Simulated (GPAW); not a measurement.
# OH/Ni(100): work function by functional and basis, part 2 of 3

How far do functional and basis move the work function of OH/Ni(100)?

GPAW 26.7.0; GPAW, PAW setups; slab in vacuum, relaxation (the session's first sound run).

So far, upper work function (eV): step 2 (relaxing the atoms) 2.41; step 3 (plane waves, PBE) 2.41.

## (5) OptPBE vdW: xc = "optPBE-vdW"

The same geometry under optPBE-vdW, to see how far the functional moves the levels against the vacuum (the van der Waals functionals take revPBE setups).

Input file run.py:

```python
import json
import numpy as np
from ase import Atoms
from gpaw import GPAW, PW

slab = Atoms(
    ['Ni', 'Ni', 'Ni', 'Ni', 'O', 'H'],
    positions=[
        [1.24451, 1.24451, 8.00000],
        [0.00000, 0.00000, 9.76000],
        [1.24451, 1.24451, 11.52000],
        [-0.00000, 0.00000, 13.28713],
        [-0.00000, 0.00000, 15.07796],
        [-0.00000, -0.00000, 16.04494]],
    cell=[[2.48902, 0.0, 0.0], [0.0, 2.48902, 0.0], [0.0, 0.0, 24.16]],
    pbc=[True, True, False],
    magmoms=[0.7, 0.7, 0.7, 0.7, 0.0, 0.0])

slab.calc = GPAW(mode=PW(500), xc='optPBE-vdW', kpts={'size': (13, 13, 1), 'gamma': True},
                 occupations={'name': 'fermi-dirac', 'width': 0.1}, nbands='160%',
                 convergence={'density': 1e-05}, maxiter=200,
                 poissonsolver={'dipolelayer': 'xy'},
                 symmetry={'tolerance': 1e-3}, txt='slab.txt')
result = {}
energy = slab.get_potential_energy()
fermi = slab.calc.get_fermi_level()
v = slab.calc.get_electrostatic_potential().mean((0, 1)) - fermi
n = slab.calc.get_pseudo_density().mean((0, 1))
L = slab.cell[2, 2]
z = np.arange(len(v)) * L / len(v)
low, high = slab.positions[:, 2].min(), slab.positions[:, 2].max()
below, above = np.interp([low - 5.8, high + 5.8], z, v)
slopes = [np.interp(x, z, np.gradient(v, z)) for x in (low - 5.8, high + 5.8)]
eps = np.array([[slab.calc.get_eigenvalues(k, s) for k in range(len(slab.calc.get_ibz_k_points()))]
                for s in range(slab.calc.get_number_of_spins())]) - fermi
top, bottom = eps[eps < 0].max(), eps[eps > 0].min()
dipole = slab.get_dipole_moment()[2]
print(f'energy {energy:.4f} eV, Fermi level {fermi:.4f} eV, dipole {dipole:.5f} e A')
print(f'potential 5.8 A off the faces, from the Fermi level: lower {below:.4f} eV, upper {above:.4f} eV')
print(f'slope of the potential there: lower {slopes[0]:.5f}, upper {slopes[1]:.5f} eV/A')
print(f'nearest levels on the mesh: {top:.4f} and {bottom:.4f} eV')
print('magnetic moment', round(slab.get_magnetic_moment(), 3))
result.update(energy=energy, fermi=fermi, dipole=dipole, below=below, above=above, slopes=slopes, edges=[top, bottom],
              z=z.tolist(), v=v.tolist(), n=n.tolist(), positions=slab.positions.tolist(),
              forces=slab.get_forces(apply_constraint=False).tolist(), moments=slab.get_magnetic_moments().tolist())
json.dump(result, open('result.json', 'w'))
```

Launch:

```console
OMP_NUM_THREADS=1 OPENBLAS_NUM_THREADS=1 python run.py
```

Output:

```text
energy -79.7665 eV, Fermi level 0.2278 eV, dipole 0.07899 e A
potential 5.8 A off the faces, from the Fermi level: lower 5.1309 eV, upper 2.7988 eV
slope of the potential there: lower -0.00134, upper 0.00015 eV/A
nearest levels on the mesh: -0.0019 and 0.0006 eV
magnetic moment 3.246
```

Wall time 18 min (1 thread of Arm Neoverse V1, shared host); peak memory 0.56 GiB.

Numbers from this step:

| Item | Value |
| --- | --- |
| dipole along the normal | 0.07899 e·Å |
| levels nearest the Fermi level on the mesh | -0.001876, 6.42e-4 eV from the Fermi level |
| upper work function | 2.799 eV |
| lower work function | 5.131 eV |
| site moments | 0.7455, 0.6673, 0.6377, 0.9148, 0.2833, 0.003208 μB |
| sum of the site moments | 3.252 μB |

The electrostatic potential energy of an electron (without an applied field's), less the Fermi level, planar mean oscillates, so the rows of the table below give means over windows of 1 Å about each position, cut where the curve ends. Its maxima inside the range that stand out by 2 % of the span (Å: eV): 0.5: 5.13, 8.9: -2.15, 10.6: -2.27, 12.4: -2.27, 14.4: 2.42, 15.8: 1.56. Its minima: 8.0: -15.6, 9.8: -15.8, 11.5: -15.8, 13.3: -15.7, 15.1: -10.0, 16.0: -0.121.

Electrostatic potential energy of an electron (without an applied field's), less the Fermi level, planar mean against z; means over each step:

| z (Å) | electrostatic potential energy of an electron (without an applied field's), less the Fermi level, planar mean (eV) |
| --- | --- |
| 0 | 4.69 |
| 1 | 5.13 |
| 2 | 5.13 |
| 3 | 5.13 |
| 4 | 5.13 |
| 5 | 5.09 |
| 6 | 4.76 |
| 7 | 0.941 |
| 8 | -11.8 |
| 9 | -5.09 |
| 10 | -10.9 |
| 11 | -7.53 |
| 12 | -8.02 |
| 13 | -10.5 |
| 14 | -3.10 |
| 15 | -4.24 |
| 16 | 0.790 |
| 17 | 2.40 |
| 18 | 2.75 |
| 19 | 2.79 |
| 20 | 2.80 |
| 21 | 2.80 |
| 22 | 2.80 |
| 23 | 2.80 |
| 24 | 3.02 |

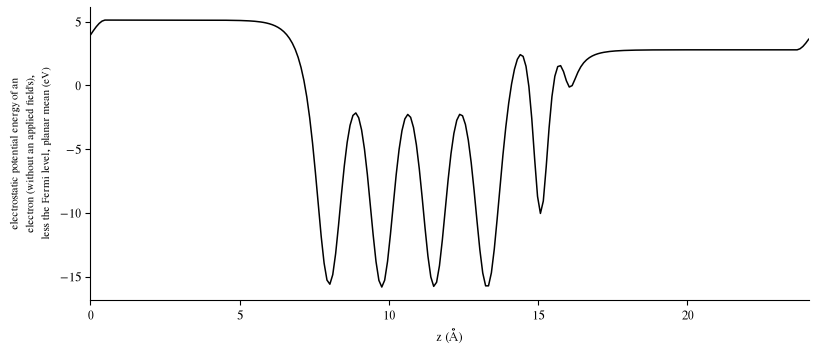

Electrostatic potential energy of an electron (without an applied field's), less the Fermi level, planar mean, plotted against z.

The pseudo valence density, planar mean oscillates, so the rows of the table below give means over windows of 1.74 Å about each position, cut where the curve ends. Its maxima inside the range that stand out by 2 % of the span (Å: e/Å³): 7.9: 3.22, 9.7: 3.16, 11.6: 3.23, 13.3: 3.31, 15.1: 1.15. Its minima: 8.9: 0.365, 10.6: 0.364, 12.4: 0.364, 14.1: 0.237.

Pseudo valence density, planar mean against z; means over each step:

| z (Å) | pseudo valence density, planar mean (e/Å³) |
| --- | --- |
| 2.61 | 5.3e-6 |
| 4.35 | 3.4e-4 |
| 6.09 | 0.0233 |
| 7.83 | 1.42 |
| 9.57 | 1.48 |
| 11.31 | 1.48 |
| 13.05 | 1.46 |
| 14.79 | 0.623 |
| 16.53 | 0.106 |
| 18.27 | 8.3e-4 |
| 20.01 | 2.9e-5 |

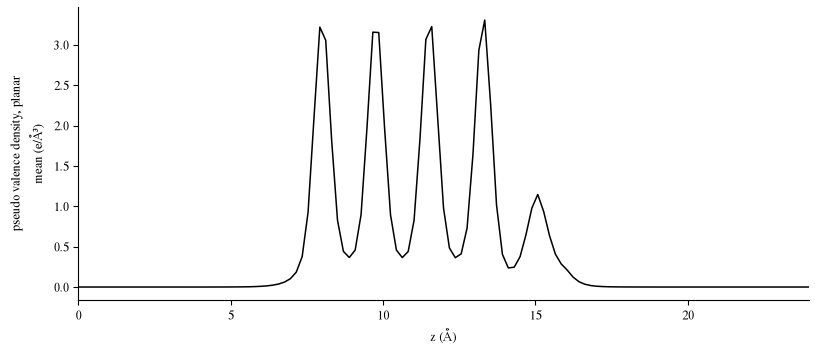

Pseudo valence density, planar mean, plotted against z.

Site moment by atom:

```
atom  site moment (μB)
 Ni1             0.746
 Ni2             0.667
 Ni3             0.638
 Ni4             0.915
  O5             0.283
  H6             0.003
```

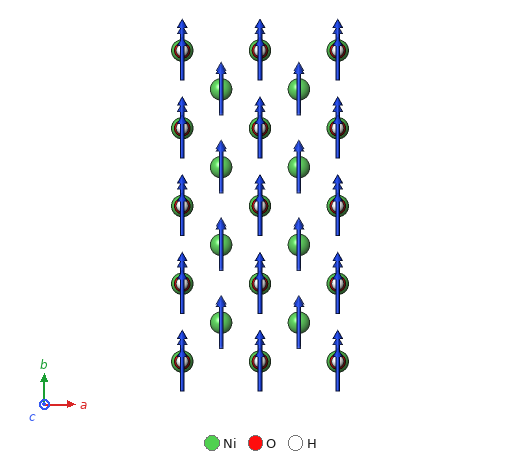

Site moment as arrows, the longest 0.915 μB. Up and down stand for the sign. Arrows give size and sign along the axis of quantisation, drawn up and down the page. Each arrow also spans its atom, so small moments look longer than they are. 2×4×1 cells are drawn. Some periodic images of atoms are drawn too.

Force by atom:

| atom | x (eV/Å) | y (eV/Å) | z (eV/Å) | size |
| --- | --- | --- | --- | --- |
| Ni1 | 0.000 | 0.000 | -0.155 | 0.155 |
| Ni2 | 0.000 | 0.000 | -0.355 | 0.355 |
| Ni3 | 0.000 | 0.000 | 0.099 | 0.099 |
| Ni4 | 0.000 | 0.000 | 0.059 | 0.059 |
| O5 | 0.000 | 0.000 | 0.241 | 0.241 |
| H6 | 0.000 | 0.000 | 0.082 | 0.082 |

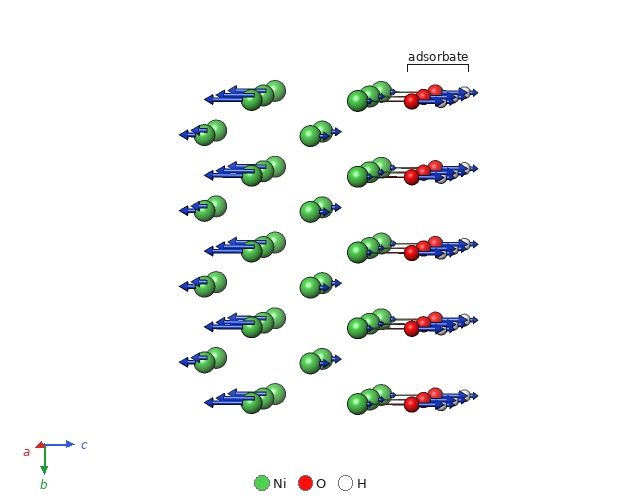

Force as arrows, the longest 0.355 eV/Å. 2×4×1 cells are drawn. Some periodic images of atoms are drawn too.

The upper face's work function is 2.799 eV, against 2.412 eV in the first plane-wave PBE run at this geometry.

## (6) Self-consistent run: xc = "revPBE"

The same geometry under revPBE, to see how far the functional moves the levels against the vacuum.

run.py, as its differences from that of step 5:

```diff
@@ -18,3 +18,3 @@
 
-slab.calc = GPAW(mode=PW(500), xc='optPBE-vdW', kpts={'size': (13, 13, 1), 'gamma': True},
+slab.calc = GPAW(mode=PW(500), xc='revPBE', kpts={'size': (13, 13, 1), 'gamma': True},
                  occupations={'name': 'fermi-dirac', 'width': 0.1}, nbands='160%',
```

Output:

```text
energy -34.4990 eV, Fermi level 0.5459 eV, dipole 0.08627 e A
potential 5.8 A off the faces, from the Fermi level: lower 4.8268 eV, upper 2.2827 eV
slope of the potential there: lower -0.00129, upper 0.00013 eV/A
nearest levels on the mesh: -0.0154 and 0.0003 eV
magnetic moment 3.381
```

Wall time 20 min (1 thread); peak memory 0.43 GiB.

This step gave:

* dipole along the normal: 0.08627 e·Å
* levels nearest the Fermi level on the mesh: -0.01540, 2.97e-4 eV from the Fermi level
* upper work function: 2.283 eV
* lower work function: 4.827 eV
* site moments: 0.7821, 0.6968, 0.6708, 0.9585, 0.2946, 0.003325 μB
* sum of the site moments: 3.406 μB

The electrostatic potential energy of an electron (without an applied field's), less the Fermi level, planar mean oscillates, so the rows of the table below give means over windows of 2.5 Å about each position, cut where the curve ends. Its maxima inside the range that stand out by 2 % of the span (Å: eV): 0.5: 4.83, 8.9: -2.23, 10.6: -2.36, 12.4: -2.35, 14.4: 2.24, 15.8: 1.26. Its minima: 8.0: -15.8, 9.8: -16.0, 11.5: -16.0, 13.3: -16.0, 15.1: -10.3, 16.0: -0.458.

Table of electrostatic potential energy of an electron (without an applied field's), less the Fermi level, planar mean by z; means over each step:

| z (Å) | electrostatic potential energy of an electron (without an applied field's), less the Fermi level, planar mean (eV) |
| --- | --- |
| 0.0 | 4.64 |
| 2.5 | 4.83 |
| 5.0 | 4.75 |
| 7.5 | -4.51 |
| 10.0 | -7.69 |
| 12.5 | -10.0 |
| 15.0 | -1.95 |
| 17.5 | 1.98 |
| 20.0 | 2.28 |
| 22.5 | 2.28 |

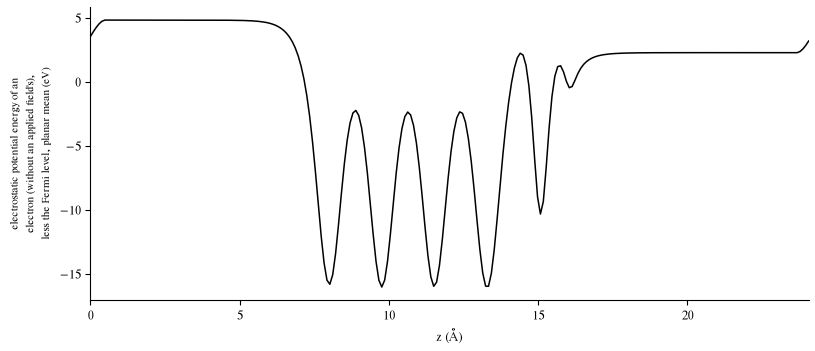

Electrostatic potential energy of an electron (without an applied field's), less the Fermi level, planar mean, plotted against z.

The upper face's work function is 2.283 eV, against 2.412 eV in the first plane-wave PBE run at this geometry.

## (7) Self-consistent run: xc = "LDA"

The same geometry under LDA, to see how far the functional moves the levels against the vacuum.

run.py, as its differences from that of step 6:

```diff
@@ -18,3 +18,3 @@
 
-slab.calc = GPAW(mode=PW(500), xc='revPBE', kpts={'size': (13, 13, 1), 'gamma': True},
+slab.calc = GPAW(mode=PW(500), xc='LDA', kpts={'size': (13, 13, 1), 'gamma': True},
                  occupations={'name': 'fermi-dirac', 'width': 0.1}, nbands='160%',
```

Output:

```text
energy -41.4523 eV, Fermi level 0.0685 eV, dipole 0.09049 e A
potential 5.8 A off the faces, from the Fermi level: lower 5.3163 eV, upper 2.6485 eV
slope of the potential there: lower -0.00129, upper 0.00010 eV/A
nearest levels on the mesh: -0.0003 and 0.0033 eV
magnetic moment 3.172
```

The job ended after 17 min (1 thread; peak memory 0.42 GiB).

This step gave:

```
dipole along the normal                    : 0.09049 e·Å
levels nearest the Fermi level on the mesh : -2.64e-4, 0.003288 eV from the Fermi level
upper work function                        : 2.648 eV
lower work function                        : 5.316 eV
site moments                               : 0.7446, 0.6607, 0.6294, 0.8794, 0.2457, 0.003262 μB
sum of the site moments                    : 3.163 μB
```

The upper face's work function is 2.648 eV, against 2.412 eV in the first plane-wave PBE run at this geometry.

## (8) Self-consistent run: xc = "RPBE"

The same geometry under RPBE, to see how far the functional moves the levels against the vacuum.

run.py, as its differences from that of step 7:

```diff
@@ -18,3 +18,3 @@
 
-slab.calc = GPAW(mode=PW(500), xc='LDA', kpts={'size': (13, 13, 1), 'gamma': True},
+slab.calc = GPAW(mode=PW(500), xc='RPBE', kpts={'size': (13, 13, 1), 'gamma': True},
                  occupations={'name': 'fermi-dirac', 'width': 0.1}, nbands='160%',
```

Output:

```text
energy -34.1179 eV, Fermi level 0.5595 eV, dipole 0.08437 e A
potential 5.8 A off the faces, from the Fermi level: lower 4.8034 eV, upper 2.3147 eV
slope of the potential there: lower -0.00129, upper 0.00013 eV/A
nearest levels on the mesh: -0.0025 and 0.0071 eV
magnetic moment 3.39
```

The job ended after 17 min (1 thread; peak memory 0.43 GiB).

This step gave:

- dipole along the normal: 0.08437 e·Å
- levels nearest the Fermi level on the mesh: -0.002463, 0.007057 eV from the Fermi level
- upper work function: 2.315 eV
- lower work function: 4.803 eV
- site moments: 0.7841, 0.6987, 0.6730, 0.9619, 0.2969, 0.003303 μB
- sum of the site moments: 3.418 μB

The upper face's work function is 2.315 eV, against 2.412 eV in the first plane-wave PBE run at this geometry.

## (9) Real-space grid: mode = "fd"

A real-space grid is a second complete basis, so it checks the plane-wave result.

run.py, as its differences from that of step 8:

```diff
@@ -3,3 +3,3 @@
 from ase import Atoms
-from gpaw import GPAW, PW
+from gpaw import GPAW
 
@@ -18,3 +18,3 @@
 
-slab.calc = GPAW(mode=PW(500), xc='RPBE', kpts={'size': (13, 13, 1), 'gamma': True},
+slab.calc = GPAW(mode='fd', h=0.18, xc='PBE', kpts={'size': (13, 13, 1), 'gamma': True},
                  occupations={'name': 'fermi-dirac', 'width': 0.1}, nbands='160%',
```

Output:

```text
energy -37.2039 eV, Fermi level -3.6891 eV, dipole 0.08714 e A
potential 5.8 A off the faces, from the Fermi level: lower 4.9617 eV, upper 2.4165 eV
slope of the potential there: lower -0.00004, upper 0.00003 eV/A
nearest levels on the mesh: -0.0096 and 0.0027 eV
magnetic moment 3.356
```

Wall time 39 min (1 thread); peak memory 1.4 GiB.

This step gave:

| Quantity | Value |
| --- | --- |
| dipole along the normal | 0.08714 e·Å |
| levels nearest the Fermi level on the mesh | -0.009635, 0.002707 eV from the Fermi level |
| upper work function | 2.416 eV |
| lower work function | 4.962 eV |
| site moments | 0.7773, 0.6917, 0.6647, 0.9497, 0.2865, 0.003380 μB |
| sum of the site moments | 3.373 μB |

The electrostatic potential energy of an electron (without an applied field's), less the Fermi level, planar mean oscillates, so the rows of the table below give means over windows of 2.5 Å about each position, cut where the curve ends. Its maxima inside the range that stand out by 2 % of the span (Å: eV): 1.9: 4.96, 8.9: -2.10, 10.7: -2.24, 12.4: -2.24, 14.4: 2.38, 15.7: 1.43. Its minima: 8.0: -15.7, 9.8: -15.9, 11.5: -15.9, 13.3: -15.9, 15.1: -10.1, 16.1: -0.371.

Table of electrostatic potential energy of an electron (without an applied field's), less the Fermi level, planar mean by z; means over each step:

```
z (Å)  electrostatic potential energy of an electron (without an applied field's), less the Fermi level, planar mean (eV)
  0.0                                                                                                                4.92
  2.5                                                                                                                4.96
  5.0                                                                                                                4.89
  7.5                                                                                                               -4.39
 10.0                                                                                                               -7.57
 12.5                                                                                                               -9.93
 15.0                                                                                                               -1.80
 17.5                                                                                                                2.12
 20.0                                                                                                                2.42
 22.5                                                                                                                2.42
```

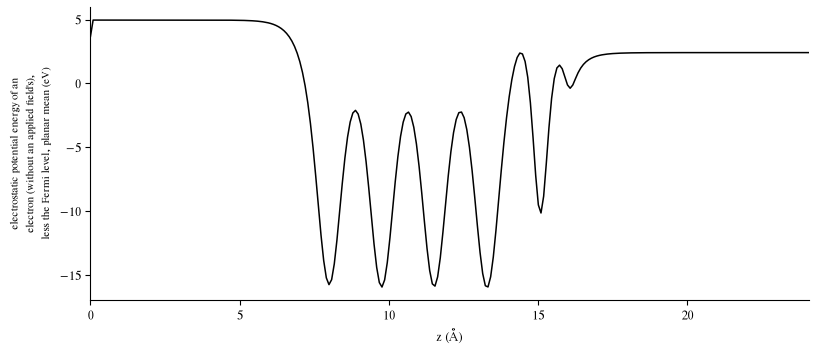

Electrostatic potential energy of an electron (without an applied field's), less the Fermi level, planar mean against z.

The upper face's work function is 2.416 eV, against 2.412 eV in the first plane-wave PBE run at this geometry.

## (10) Atomic orbitals: mode = "lcao"

Atom-centred orbitals end a few angstrom from the surface, which tests how much the density's tail matters.

run.py, as its differences from that of step 9:

```diff
@@ -18,4 +18,4 @@
 
-slab.calc = GPAW(mode='fd', h=0.18, xc='PBE', kpts={'size': (13, 13, 1), 'gamma': True},
-                 occupations={'name': 'fermi-dirac', 'width': 0.1}, nbands='160%',
+slab.calc = GPAW(mode='lcao', basis='dzp', h=0.18, xc='PBE', kpts={'size': (13, 13, 1), 'gamma': True},
+                 occupations={'name': 'fermi-dirac', 'width': 0.1}, nbands='120%',
                  convergence={'density': 1e-05}, maxiter=200,
```

Output:

```text
energy -34.3651 eV, Fermi level -3.5446 eV, dipole 0.09541 e A
potential 5.8 A off the faces, from the Fermi level: lower 4.9380 eV, upper 2.1512 eV
slope of the potential there: lower -0.00000, upper -0.00000 eV/A
nearest levels on the mesh: -0.0105 and 0.0019 eV
magnetic moment 3.335
```

Run time: 68 min. Hardware: 1 thread; peak memory 0.34 GiB.

This step gave:

* dipole along the normal: 0.09541 e·Å
* levels nearest the Fermi level on the mesh: -0.01053, 0.001902 eV from the Fermi level
* upper work function: 2.151 eV
* lower work function: 4.938 eV
* site moments: 0.7735, 0.6819, 0.6547, 0.9399, 0.2851, 0.003081 μB
* sum of the site moments: 3.338 μB

[end of part 2 of 3]

[Logs are printed without paths, hosts, clocks, repeated set-up lines and the standing remarks that a program may print on its own settings, such as how far it seeks lower states.]

[Hosts, paths, dates, database ids (printed as entryN), source tags and the programs' standing remarks are cut or masked in the printed files.]
